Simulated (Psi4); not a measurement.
# GaH2OF (SMILES [OH][GaH][F]): revPBE/cc-pVDZ

What is the vertical singlet–triplet gap of GaH2OF at revPBE/cc-pVDZ? 

Program for the calculation: Psi4 1.11.

### 1 The molecule

GaH2OF has 5 atoms, charge 0, and is taken as a singlet. SMILES: `[OH][GaH][F]`. Geometry: relaxed at PBE0-D4/def2-TZVP. This is one conformer, not always the lowest.

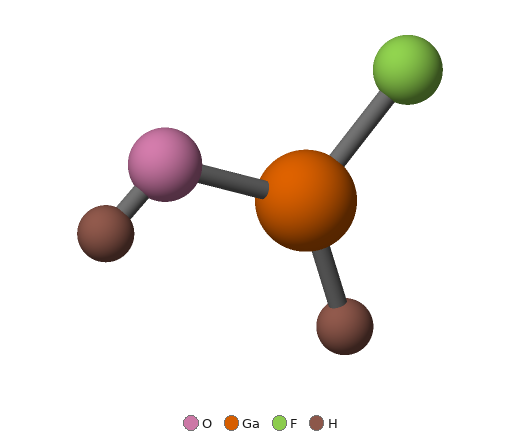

Viewed from a chosen angle; oxygen pink, gallium orange, fluorine green, hydrogen brown.

### 2 Energy and gradient at revPBE/cc-pVDZ

fgah2o.in

```
memory 2200 MB

molecule {
  0 1
  O     -1.130400    -0.588700    -0.283800
  Ga     0.383700     0.280500     0.015600
  F      0.438300     1.777800    -0.881200
  H     -1.210600    -1.420700     0.187200
  H      1.569000    -0.122600     0.920900
  symmetry c1
  no_reorient
  no_com
}

set globals {
  puream true
  e_convergence 1e-09
  d_convergence 1e-08
  scf_type pk
  dft_radial_points 99
  dft_spherical_points 590
}

e, wfn = gradient("revpbe/cc-pVDZ", return_wfn=True)
```

Command:

```bash
$ psi4 -i fgah2o.in -o fgah2o.out -n 1
```

fgah2o.out:

```text
[...]
  Running in c1 symmetry.
[...]
  Nuclear repulsion =  198.339104248547613
[...]
  Multiplicity = 1
[...]
  Nalpha       = 25
  Nbeta        = 25
[...]
    Number of basis functions: 65
[...]
   @RKS iter   1: -2100.28784697505853   -3.02073e+00   1.65728e-02 DIIS/ADIIS
[...]
   @RKS iter  12: -2100.95231023791985   -1.36424e-12   4.97451e-09 DIIS
[...]
    Orbital Energies [Eh]
    ---------------------
    Doubly Occupied:
       1A   -371.018135     2A    -45.392702     3A    -40.231147
       4A    -40.226805     5A    -40.226358     6A    -24.236345
       7A    -18.782126     8A     -5.315541     9A     -3.644879
      10A     -3.635370    11A     -3.634179    12A     -1.025585
      13A     -0.908474    14A     -0.769641    15A     -0.768223
      16A     -0.766821    17A     -0.761454    18A     -0.755202
      19A     -0.455701    20A     -0.388416    21A     -0.333561
      22A     -0.314967    23A     -0.307351    24A     -0.275746
      25A     -0.268653
[...]
  @RKS Final Energy: -2100.95231023791985
   => Energetics <=
    Nuclear Repulsion Energy =            198.3391042485476135
    One-Electron Energy =               -3322.9210116297981585
    Two-Electron Energy =                1118.2970694315238234
    DFT Exchange-Correlation Energy =     -94.6674722881932951
    Empirical Dispersion Energy =           0.0000000000000000
    VV10 Nonlocal Energy =                  0.0000000000000000
    Total Energy =                      -2100.9523102379198463
[...]
 Multipole Moments:
 ------------------------------------------------------------------------------------
     Multipole            Electronic (a.u.)      Nuclear  (a.u.)        Total (a.u.)
 ------------------------------------------------------------------------------------
 L = 1.  Multiply by 2.5417464519 to convert [e a0] to [Debye]
 Dipole X            :        -13.2680703           13.5202345            0.2521642
 Dipole Y            :        -35.8023312           34.8518410           -0.9504902
 Dipole Z            :         16.9976545          -16.2695971            0.7280574
 Magnitude           :                                                    1.2235547
[...]
  -Total Gradient:
     Atom            X                  Y                   Z
    ------   -----------------  -----------------  -----------------
       1        0.018067852101    -0.005101214214     0.013155826932
       2       -0.012846719370     0.008515444577    -0.012381790723
       3       -0.000574559813    -0.019444770037     0.011722747421
       4        0.000396327904     0.014757990416    -0.008920022496
       5       -0.004929882452     0.001263454082    -0.003508597202
[...]
```

Run time: 53 s. Hardware: 1 thread of Intel Xeon Platinum 8259CL at 2.50GHz (Skylake/Cascade Lake), shared host; peak memory 0.9 GiB.

### 3 The triplet

calc.in

```
memory 2.2 GB

molecule m {
  0 3
  O     -1.130400    -0.588700    -0.283800
  Ga     0.383700     0.280500     0.015600
  F      0.438300     1.777800    -0.881200
  H     -1.210600    -1.420700     0.187200
  H      1.569000    -0.122600     0.920900
  symmetry c1
  no_reorient
  no_com
}

set globals {
  reference uks
  puream true
  e_convergence 1e-09
  d_convergence 1e-08
  scf_type pk
  dft_radial_points 99
  dft_spherical_points 590
  maxiter 100
}

energy_value, wavefunction = gradient('revpbe/cc-pVDZ', return_wfn=True)
oeprop(wavefunction, 'QUADRUPOLE', 'MAYER_INDICES', 'MULLIKEN_CHARGES')
print_variables()
```

Command:

```bash
$ psi4 calc.in calc.out -n 1
```

calc.out:

```text
[...]
  Running in c1 symmetry.
[...]
  Nuclear repulsion =  198.339104248547613
[...]
  Multiplicity = 3
[...]
  Nalpha       = 26
  Nbeta        = 24
[...]
    Number of basis functions: 65
[...]
   @UKS iter   1: -2099.68134263203319   -2.41422e+00   1.99177e-02 DIIS/ADIIS
[...]
   @UKS iter  30: -2100.73299071920246   -9.09495e-13   5.64780e-09 DIIS
[...]
   @S^2 Observed:                2.002717818E+00
[...]
    Orbital Energies [Eh]
    ---------------------
    Alpha Occupied:
       1A   -371.027104     2A    -45.402554     3A    -40.238824
       4A    -40.237917     5A    -40.237345     6A    -24.283292
       7A    -18.864407     8A     -5.322350     9A     -3.646421
      10A     -3.645421    11A     -3.642631    12A     -1.068821
      13A     -0.984373    14A     -0.779885    15A     -0.773081
      16A     -0.771364    17A     -0.770589    18A     -0.768236
      19A     -0.509216    20A     -0.436551    21A     -0.387088
      22A     -0.366028    23A     -0.351769    24A     -0.348365
      25A     -0.330056    26A     -0.082890
    Alpha Virtual:
[...]
  @UKS Final Energy: -2100.73299071920246
   => Energetics <=
    Nuclear Repulsion Energy =            198.3391042485476135
    One-Electron Energy =               -3321.5412554115855528
    Two-Electron Energy =                1117.0267691563376502
    DFT Exchange-Correlation Energy =     -94.5576087125022440
    Empirical Dispersion Energy =           0.0000000000000000
    VV10 Nonlocal Energy =                  0.0000000000000000
    Total Energy =                      -2100.7329907192024621
[...]
  -Total Gradient:
     Atom            X                  Y                   Z
    ------   -----------------  -----------------  -----------------
       1        0.044158150523     0.017332528684     0.019455193582
       2       -0.039594753403    -0.004920105152    -0.019604143440
       3       -0.002937760549    -0.036856468724     0.019602972492
       4        0.006791342647     0.018640601408    -0.012413742609
       5       -0.008301202835     0.005792974355    -0.006972988887
[...]
 Multipole Moments:
 ------------------------------------------------------------------------------------
     Multipole            Electronic (a.u.)      Nuclear  (a.u.)        Total (a.u.)
 ------------------------------------------------------------------------------------
 L = 1.  Multiply by 2.5417464519 to convert [e a0] to [Debye]
 Dipole X            :        -13.7762948           13.5202345           -0.2560602
 Dipole Y            :        -35.9243335           34.8518410           -1.0724925
 Dipole Z            :         16.9217319          -16.2695971            0.6521348
 Magnitude           :                                                    1.2810491
 L = 2.  Multiply by 1.3450342976 to convert [e a0^2] to [Debye ang]
 Quadrupole XX       :        -92.9041047           73.0022250          -19.9018797
 Quadrupole XY       :        -59.9007776           61.4245394            1.5237618
[...]
  Mulliken Charges: (a.u.)
   Center  Symbol    Alpha    Beta     Spin     Total
       1     O     4.33128  3.83844  0.49284 -0.16972
       2    GA    15.94571 14.92568  1.02003  0.12861
       3     F     4.74507  4.49255  0.25252 -0.23762
       4     H     0.40316  0.41418 -0.01102  0.18265
       5     H     0.57478  0.32914  0.24564  0.09607
   Total alpha = 26.00000, Total beta = 24.00000, Total charge = -0.00000
  Mayer Bond Indices:
  Total Bond Index:
[...]
```

It took 75 s on 1 thread of Intel Xeon Platinum 8259CL at 2.50GHz (Skylake/Cascade Lake), shared host; peak memory 0.9 GiB.

### 4 Results

At revPBE/cc-pVDZ:

| quantity | value |
| --- | --- |
| singlet: total energy | -2100.95231 Eh |
| singlet: dipole moment | 3.11 D |
| singlet: HOMO energy | -7.31 eV |
| singlet: LUMO energy | -1.44 eV |
| singlet: HOMO–LUMO gap | 5.87 eV |
| singlet: largest force on an atom | 1.179 eV/Å |
| triplet: total energy | -2100.73299 Eh |
| triplet: dipole moment | 3.26 D |
| triplet: HOMO energy (highest over α and β) | -2.26 eV |
| triplet: ⟨S²⟩ | 2.003 |
| triplet: largest force on an atom | 2.637 eV/Å |
| vertical energy of the triplet above the singlet | 5.968 eV |

In words: At this shape the triplet lies 5.97 eV (138 kcal/mol) above the singlet. The largest force (singlet) is 1.18 eV/Å: the shape isn't a stationary point for this species at this level.
